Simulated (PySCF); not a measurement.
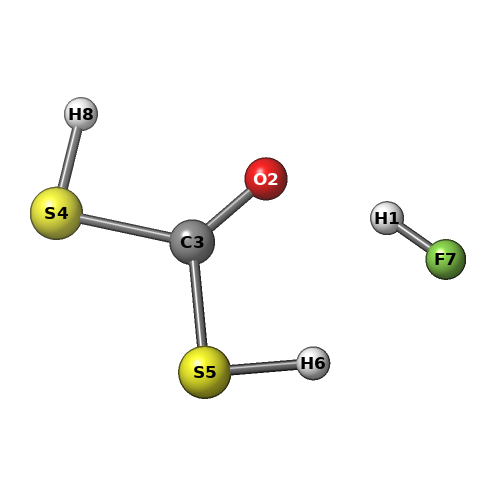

Atoms carry their numbers in the input. Computed geometry: PBE0-D4/def2-TZVP optimisation. No frequency run is at hand to confirm it as a minimum.

Describe the coordination of atom 3.

C3 has 3 neighbours (O2 at 1.21, S4 at 1.76, S5 at 1.76 Å); the arrangement is trigonal planar.

Describe the coordination of atom 4.

S4 has 2 neighbours (C3 at 1.76, H8 at 1.34 Å); the arrangement is bent.

Describe the coordination of atom 5.

S5 has 2 neighbours (C3 at 1.76, H6 at 1.35 Å); the arrangement is bent.

Timing: the PBE0-D4/def2-TZVP run behind this (8 atoms in its input) took 4.4 min of wall time on 4 threads of Intel Xeon at 2.5 GHz. The host was shared with other jobs, which can slow a run.
